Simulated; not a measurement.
# NH3 (triplet): inputs that go wrong at distance H1–H2 along a hydrogen transfer = 1.046 Å

2 inputs are run for NH3 (triplet) as typed; the log has to tell whether the result can be used and what must change.

Method: the settings change from run to run; program: unnamed code, Gaussian basis.

## 1. The system

The geometry derives from fragments relaxed apart (PBE0/def2-TZVP) and kept rigid, so it is no stationary point. A hydrogen atom is moved between rigid fragments.

4 atoms, charge 0, spin multiplicity 3.

Atoms are counted from 1 here; the program's logs count them from 0.

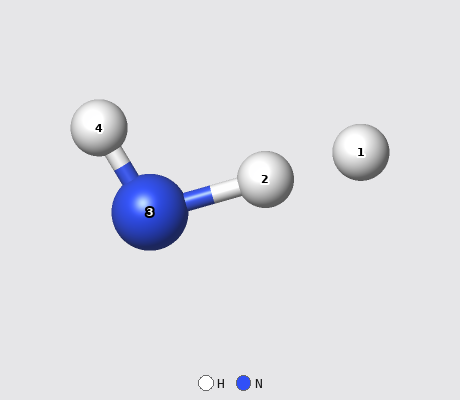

The structure; hydrogen white, nitrogen blue; atoms are numbered from 1 in the order of the file.

Coordinates:

```xyz
4

H    -2.1153    0.0594    0.0000
H    -1.0693    0.0594    0.0000
N     0.1957    0.0594    0.0000
H     0.4648   -0.9448    0.0000
```

## 2. Input 1

Input file in.yaml:

```yaml
crystal:
  periodic: [false, false, false]
  atoms:
    - {symbol: H, position_ang: [-2.115282, 0.059434, 0.000000]}
    - {symbol: H, position_ang: [-1.069282, 0.059434, 0.000000]}
    - {symbol: N, position_ang: [0.195718, 0.059434, 0.000000]}
    - {symbol: H, position_ang: [0.464799, -0.944792, 0.000000]}
basis:
  gaussian: {orbitals: def2-mTZVP}
magnetization: {spin_polarized: true, initial_magnetization: 2}
hamiltonian: {xc: {name: B3LYP}}
correlation: {method: ccsdt, electrons: outside_noble_gas, diis_vectors: 1}
scf: {lower_state_search: off}
multiplicity: 3
```

On the command line:

```bash
> dft run in.yaml --threads 1 --pin off --events-out ev --progress --plain --max-ram 2393MiB
```

What it wrote:

```text
Error: YAML parse error: error: line 14 column 1: unknown field `multiplicity`, expected one of crystal, accuracy, basis, kpoints, hamiltonian, magnetization, projection, total_charge, correlation, batch, efield, external_charges, scf, relax, neb, saddle, md, ramp, phonons, dielectric, real_time, elastic, magnetic_configurations, gw, evaluate, workflow, output, checkpoint, execution
  --> <input>:14:1
   |
12 | correlation: {method: ccsdt, electrons: outside_noble_gas, diis_v…
13 | scf: {lower_state_search: off}
14 | multiplicity: 3
   | ^ unknown field `multiplicity`, expected one of crystal, accuracy, basis, kpoints, hamiltonian, magnetization, projection, total_charge, correlation, batch, efield, external_charges, scf, relax, neb, saddle, md, ramp, phonons, dielectric, real_time, elastic, magnetic_configurations, gw, evaluate, workflow, output, checkpoint, execution
```

It took 0.03 s on 1 thread of Intel Xeon Platinum 8259CL at 2.50GHz, shared host.

Diagnosis: The run was refused. The input holds a key that the program doesn't read here. Cure: remove it or spell it as the reference does.

## 3. Input 2

Input file in.yaml:

```yaml
crystal:
  periodic: [false, false, false]
  atoms:
    - {symbol: H, position_ang: [-2.115282, 0.059434, 0.000000]}
    - {symbol: H, position_ang: [-1.069282, 0.059434, 0.000000]}
    - {symbol: N, position_ang: [0.195718, 0.059434, 0.000000]}
    - {symbol: H, position_ang: [0.464799, -0.944792, 0.000000]}
basis:
  gaussian: {orbitals: def2-mTZVP}
correlation: {method: fic_mrcisd_q, electrons: outside_noble_gas, active_space: {window: {electrons: 4, orbitals: 4}}}
scf: {omitted_lower_state_checks: [cluster_reference]}
magnetization: {spin_polarized: true, initial_magnetization: 2}
```

Launched as before.

What it wrote:

```text
Error: invalid value for `correlation.active_space`: it starts from restricted Hartree–Fock orbitals; set hamiltonian.xc: hf without magnetization.spin_polarized
```

Wall time 0.03 s (1 thread of Intel Xeon Platinum 8259CL at 2.50GHz, shared host).

Diagnosis: The run was refused. An active space is asked on unrestricted orbitals. Fix: drop spin_polarized: true.

## 4. How the runs ended

| input | level | ended | cause | time |
| --- | --- | --- | --- | --- |
| 1 | CCSDT/def2-mTZVP | refused | the input holds a key that the program doesn't read here | 0.03 s |
| 2 | MRCISD+Q(4,4)/def2-mTZVP | refused | an active space is asked on unrestricted orbitals | 0.03 s |

2 refused.
